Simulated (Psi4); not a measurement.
# Run report: PH$_{4}$ (charge +1), single-point calculation (part 1 of 2)

PH$_{4}$ (phosphonium), charge +1, computed with DLPNO-CCSD(T)/6-31G**, RHF, sfX2C (Psi4 1.11).

The geometry comes from this level: GFN2-xTB.

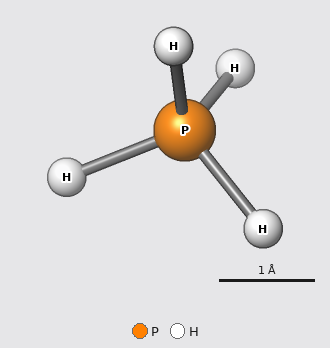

Figure 1. The input geometry (ball-and-stick view, seen at a tilt).

### Input (input.json)
```
{
 "schema_name": "qcschema_input",
 "schema_version": 1,
 "molecule": {
  "schema_name": "qcschema_molecule",
  "schema_version": 2,
  "symbols": ["P", "H", "H", "H", "H"],
  "geometry": [-3.779e-05, 0.0, 9.449e-05, 2.56522763, -0.1158969, 0.39769286, -1.16656573, -1.92005623, 1.30581965, -0.49484368, -0.25275087, -2.53854469, -0.90376152, 2.2887229, 0.83493769],
  "molecular_charge": 1,
  "molecular_multiplicity": 1,
  "fix_symmetry": "c1",
  "fix_com": true,
  "fix_orientation": true
 },
 "driver": "energy",
 "model": {
  "method": "dlpno-ccsd(t)",
  "basis": "6-31G**"
 },
 "keywords": {
  "scf_type": "df",
  "freeze_core": true,
  "pno_convergence": "normal",
  "print": 2,
  "qc_module": "occ",
  "relativistic": "x2c"
 }
}
```

Launched with:
```bash
psi4 --qcschema input.json -n 1 --memory 1600MB
```

### Log
```
Psi4 1.11 release

Relativistic analytic gradients are not implemented yet, re-routing to finite differences.

   => Loading Basis Set <=

    Name: 6-31G**
    Role: ORBITAL
    Keyword: BASIS

         ---------------------------------------------------------
                                   SCF
                              RHF Reference
                        1 Threads,   1525 MiB Core
         ---------------------------------------------------------

  ==> Geometry <==

    Molecular point group: c1
    Full point group: C1

    Geometry (in Bohr), charge = 1, multiplicity = 1:

       Center              X                  Y                   Z               Mass
    ------------   -----------------  -----------------  -----------------  -----------------
         P           -0.000037790000     0.000000000000     0.000094490000    30.973761998420
         H            2.565227630000    -0.115896900000     0.397692860000     1.007825032230
         H           -1.166565730000    -1.920056230000     1.305819650000     1.007825032230
         H           -0.494843680000    -0.252750870000    -2.538544690000     1.007825032230
         H           -0.903761520000     2.288722900000     0.834937690000     1.007825032230

  Running in c1 symmetry.

  Rotational constants: A =      3.31769  B =      3.31725  C =      3.31684 [cm^-1]
  Rotational constants: A =  99461.86991  B =  99448.58901  C =  99436.45706 [MHz]
  Nuclear repulsion =   24.503795148253730

  Charge       = 1
  Multiplicity = 1
  Electrons    = 18
  Nalpha       = 9
  Nbeta        = 9

  ==> Algorithm <==

  SCF Algorithm Type is DF.
  DIIS enabled.
  MOM disabled.
  Fractional occupation disabled.
  Guess Type is SAD.
  Energy threshold   = 1.00e-08
  Density threshold  = 1.00e-08
  Integral threshold = 1.00e-12

  ==> Primary Basis <==

  -AO BASIS SET INFORMATION:
    Name                   = 6-31G**
    Blend                  = 6-31G**
    Total number of shells = 20
    Number of primitives   = 47
    Number of AO           = 39
    Number of SO           = 39
    Maximum AM             = 2
    Spherical Harmonics    = FALSE

  -Contraction Scheme:
    Atom   Type   All Primitives // Shells:
   ------ ------ --------------------------
       1     P     16s 10p 1d // 4s 3p 1d
       2     H     4s 1p // 2s 1p
       3     H     4s 1p // 2s 1p
       4     H     4s 1p // 2s 1p
       5     H     4s 1p // 2s 1p

   => Loading Basis Set <=

    Name: (6-31G** AUX)
    Role: JKFIT
    Keyword: DF_BASIS_SCF

   => Loading Basis Set <=

    Name: (6-31G** AUX)
    Role: DECON
    Keyword: BASIS_RELATIVISTIC

  ==> Integral Setup <==

  DFHelper Memory: AOs need 0.003 GiB; user supplied 1.118 GiB.
  SCF_SUBTYPE=INCORE selected. In-core MEM_DF algorithm will be used.
  Using in-core AOs.

  ==> MemDFJK: Density-Fitted J/K Matrices <==

    J tasked:                   Yes
    K tasked:                   Yes
    wK tasked:                   No
    Memory [MiB]:              1144
    Algorithm:                 Core
    Schwarz Cutoff:           1E-12
    Mask sparsity (%):       0.0000
    Fitting Condition:        1E-10

   => Auxiliary Basis Set <=

  -AO BASIS SET INFORMATION:
    Name                   = (6-31G** AUX)
    Blend                  = CC-PVDZ-JKFIT
    Total number of shells = 72
    Number of primitives   = 72
    Number of AO           = 230
    Number of SO           = 230
    Maximum AM             = 3
    Spherical Harmonics    = FALSE

  -Contraction Scheme:
    Atom   Type   All Primitives // Shells:
   ------ ------ --------------------------
       1     P     13s 11p 9d 3f // 13s 11p 9d 3f
       2     H     4s 3p 2d // 4s 3p 2d
       3     H     4s 3p 2d // 4s 3p 2d
       4     H     4s 3p 2d // 4s 3p 2d
       5     H     4s 3p 2d // 4s 3p 2d

 OEINTS: Using relativistic (X2C) overlap, kinetic, and potential integrals.
         ------------------------------------------------------------
         Spin-Free X2C Integrals at the One-Electron Level (SFX2C-1e)
         ------------------------------------------------------------

  ==> X2C Options <==

    Computational Basis: 6-31G**
    X2C Basis: (6-31G** AUX)
    The X2C Hamiltonian will be computed in the X2C Basis

    Comparing only 39 out of 80 elements of H_Dirac

    The 1-norm of |H_X2C - H_Dirac| is: 40.517147900738

    WARNING: The X2C and Dirac Hamiltonians have substatially different eigenvalues!
             This is probably caused by the recontraction of the basis set.

  Minimum eigenvalue in the overlap matrix is 1.0893350221E-02.
  Reciprocal condition number of the overlap matrix is 2.0892132414E-03.
    Using symmetric orthogonalization.

  ==> Pre-Iterations <==

  SCF Guess: Superposition of Atomic Densities via on-the-fly atomic UHF (no occupation information).

   -------------------------
    Irrep   Nso     Nmo
   -------------------------
     A         39      39
   -------------------------
    Total      39      39
   -------------------------

  ==> Iterations <==

                           Total Energy        Delta E     RMS |[F,P]|

   @DF-RHF iter SAD:  -343.56078372263363   -3.43561e+02   0.00000e+00
   @DF-RHF iter   1:  -343.46054168918681    1.00242e-01   4.86100e-03 ADIIS/DIIS
   @DF-RHF iter   2:  -343.49830537818855   -3.77637e-02   1.24100e-03 ADIIS/DIIS
   @DF-RHF iter   3:  -343.50174670815352   -3.44133e-03   3.49466e-04 ADIIS/DIIS
   @DF-RHF iter   4:  -343.50196859052619   -2.21882e-04   6.97380e-05 DIIS
   @DF-RHF iter   5:  -343.50198030389606   -1.17134e-05   3.88356e-06 DIIS
   @DF-RHF iter   6:  -343.50198033100014   -2.71041e-08   3.96530e-07 DIIS
   @DF-RHF iter   7:  -343.50198033125605   -2.55909e-10   4.03012e-08 DIIS
   @DF-RHF iter   8:  -343.50198033125810   -2.04636e-12   1.13999e-09 DIIS
  Energy and wave function converged.

  ==> Post-Iterations <==

    Orbital Energies [Eh]
    ---------------------

    Doubly Occupied:

       1A    -80.497899     2A     -7.852567     3A     -5.714665
       4A     -5.714665     5A     -5.714664     6A     -1.187637
       7A     -0.843658     8A     -0.843638     9A     -0.843591

    Virtual:

      10A     -0.074100    11A     -0.074058    12A     -0.074033
      13A     -0.000904    14A      0.177706    15A      0.177713
      16A      0.177723    17A      0.243850    18A      0.544685
      19A      0.544703    20A      0.622649    21A      0.622687
      22A      0.622717    23A      0.879915    24A      1.204696
      25A      1.204824    26A      1.204835    27A      1.952052
      28A      1.952064    29A      1.952072    30A      2.224404
      31A      2.224431    32A      2.224461    33A      2.286015
      34A      2.286105    35A      2.558889    36A      2.926549
      37A      2.926689    38A      2.926757    39A      3.604178

    Final Occupation by Irrep:
              A
    DOCC [     9 ]
    NA   [     9 ]
    NB   [     9 ]

  @DF-RHF Final Energy:  -343.50198033125810

   => Energetics <=

    Nuclear Repulsion Energy =             24.5037951482537295
    One-Electron Energy =                -517.5855830295406577
    Two-Electron Energy =                 149.5798075500288462
    Total Energy =                       -343.5019803312580962

Computation Completed

Properties will be evaluated at   0.000000,   0.000000,   0.000000 [a0]

Properties computed using the SCF density matrix

 Multipole Moments:

 ------------------------------------------------------------------------------------
     Multipole            Electronic (a.u.)      Nuclear  (a.u.)        Total (a.u.)
 ------------------------------------------------------------------------------------

 L = 1.  Multiply by 2.5417464519 to convert [e a0] to [Debye]
 Dipole X            :          0.0004478           -0.0005101           -0.0000623
 Dipole Y            :         -0.0000360            0.0000189           -0.0000171
 Dipole Z            :         -0.0012399            0.0013229            0.0000830
 Magnitude           :                                                    0.0001052

 ------------------------------------------------------------------------------------

	total time  =          1 seconds =       0.02 minutes

  //>>>>>>>>>>>>>>>>>>>>>>>>>>>>>>>>>>>//
  //           DLPNO-CCSD(T)           //
  //<<<<<<<<<<<<<<<<<<<<<<<<<<<<<<<<<<<//

   => Loading Basis Set <=

    Name: (6-31G** AUX)
    Role: RIFIT
    Keyword: DF_BASIS_CC

   --------------------------------------------
                    DLPNO-CCSD
   --------------------------------------------

  DLPNO convergence set to NORMAL.

  Detailed DLPNO thresholds and cutoffs:
    T_CUT_PNO        = 3.3300e-07
    T_DIAG_SCALE     = 3.0000e-02
    T_CORE_SCALE     = 1.0000e-02
    T_CUT_TRACE      = 9.9000e-01
    T_CUT_ENERGY     = 9.9000e-01
    T_CUT_PAIRS      = 1.0000e-04
    T_CUT_PAIRS_MP2  = 1.0000e-06
    T_CUT_PRE        = 1.0000e-06
    T_CUT_DO_PRE     = 3.0000e-02
    T_CUT_MKN        = 1.0000e-03
    T_CUT_PNO_MP2    = 3.3300e-09
    T_CUT_TRACE_MP2  = 9.9900e-01
    T_CUT_ENERGY_MP2 = 9.9700e-01
    T_CUT_DO         = 1.0000e-02
    T_CUT_DO_IJ      = 1.0000e-05
    T_CUT_DO_UV      = 1.0000e-05
    T_CUT_CLMO       = 1.0000e-04
    T_CUT_CPAO       = 1.0000e-04
    S_CUT            = 1.0000e-08
    F_CUT            = 1.0000e-05
    INTS_TOL (AO)    = 1.0000e-10
    MIN_PNOS         =      5

  ==> Basis Set Information <==

   ----------------------------------------------
      NBF   NFRZC   NACT   NDOCC   NVIR   NAUX
   ----------------------------------------------
       39      5      4       9      30    132
   ----------------------------------------------

  ==> Boys Localizer <==

    Convergence =   1.000E-12
    Maxiter     =        1000

    Iteration                   Metric       Residual
    @Boys    0   1.5889134721160156E+00              -
    @Boys    1   1.2268440141315143E+01   6.721276E+00
    @Boys    2   1.3164794355841527E+01   7.306179E-02
    @Boys    3   1.3173964057372334E+01   6.965321E-04
    @Boys    4   1.3174007628253010E+01   3.307348E-06
    @Boys    5   1.3174007665719902E+01   2.844001E-09
    @Boys    6   1.3174007665802201E+01   6.247045E-12
    @Boys    7   1.3174007665802616E+01   3.155209E-14

    Boys Localizer converged.

  ==> Crude Prescreening (Determines Semicanonical-MP2 Pairs) <==

    T_CUT_MKN set to 1.000e-01
    T_CUT_DO  set to 2.000e-02

  ==> Forming Local MO Domains <==

    Auxiliary BFs per Local MO:
      Average =   90 AUX BFs (2 atoms)
      Min     =   90 AUX BFs (2 atoms)
      Max     =   90 AUX BFs (2 atoms)

    Projected AOs per Local MO:
      Average =   39 PAOs (5 atoms)
      Min     =   39 PAOs (5 atoms)
      Max     =   39 PAOs (5 atoms)

    Local MOs per Local MO:
      Average =    4 LMOs
      Min     =    4 LMOs
      Max     =    4 LMOs

    Screened 0 of 16 LMO pairs (0.00 %)
             0 pairs met overlap criteria
             4 pairs met energy criteria

    Screened LMO pair energy =  0.000000000000

  ==> Merging LMO Domains into LMO Pair Domains <==

    Auxiliary BFs per Local MO pair:
      Average =  100 AUX BFs (2 atoms)
      Min     =   90 AUX BFs (2 atoms)
      Max     =  104 AUX BFs (3 atoms)

    Local MOs per Local MO pair:
      Average =    4 LMOs
      Min     =    4 LMOs
      Max     =    4 LMOs

    Projected AOs per Local MO pair:
      Average =   39 PAOs (5 atoms)
      Min     =   39 PAOs (5 atoms)
      Max     =   39 PAOs (5 atoms)

  ==> Transforming 3-Index Integrals to LMO/PAO basis <==

  ==> Initial semi-canonical MP2 prescreening of pairs <==
```

The Psi4 run behind this (5 atoms in its input) needed 1.8 s of wall time on one thread of Intel Xeon 6975P-C (Granite Rapids). The host was shared with other jobs.
